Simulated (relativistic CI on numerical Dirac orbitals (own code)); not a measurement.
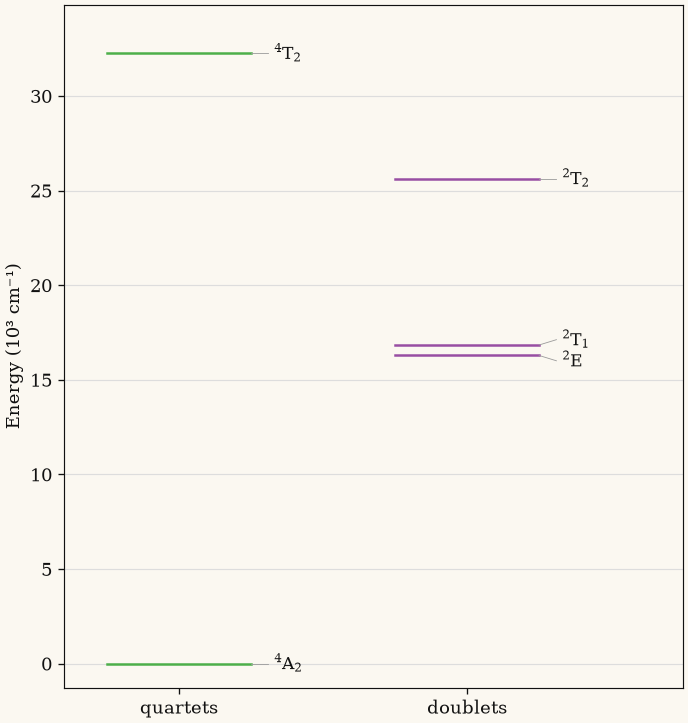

Terms of d³ with B = 750 and C = 3,480 cm⁻¹ in a field of Oh symmetry with 10Dq = 32,250 cm⁻¹. Parametric ligand-field model of a d shell (Racah B and C, crystal field, no spin-orbit coupling), computed by exact diagonalisation.

### What absorption bands follow from this ladder?

The ground term is ⁴A₂, with 0.0 electrons in the e pair. Lowest spin-allowed bands: ⁴T₂ at 32,200 cm⁻¹. Lowest spin-forbidden terms: ²E at 16,300 cm⁻¹ and ²T₁ at 16,800 cm⁻¹.
